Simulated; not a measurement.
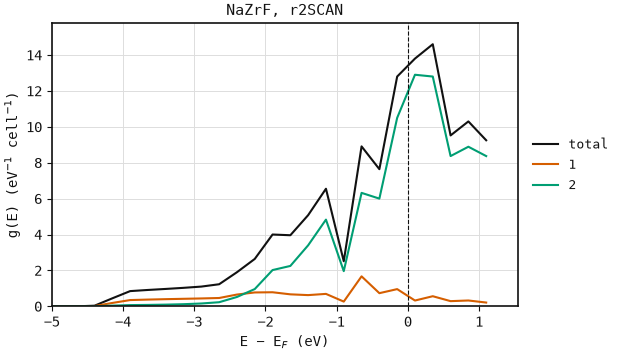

Density of states. Energies are counted from the Fermi level. The partial curves are projected on Löwdin-orthogonalised atomic shells.

Calculation on NaZrF, space group P6_3/mmc (No. 194), 12 atoms in the cell; a = 3.89 Å, b = 3.89 Å, c = 15.99 Å, α = 90.00°, β = 90.00°, γ = 120.00°.

Computed with an electronic-structure code: DFT with r2SCAN, PAW plane waves, no spin polarisation, 10×10×3 k mesh, 500 eV cutoff, Fermi-Dirac smearing of 0.1 eV.

The numbered curves are projections. Which is which? The candidates: Na 3s, Zr 4d.

Answer. 1 is Na 3s; 2 is Zr 4d.

Metal or insulator, and how many states lie at the Fermi level?

Answer. It is a metal. The density of states at the Fermi level is about 13 per eV and cell (mean within 0.25 eV), or 1.1 per atom.

The structure was built from a prototype or by substitution, so it need not be a known phase. The atoms aren't at rest in this cell (largest force 0.5 eV/Å), so the relaxed material can differ. The cell is at 14 GPa in this functional.

The run behind this (12 atoms in its input) needed 3.4 min of wall time on one thread (processor not recorded). The program was a development build.
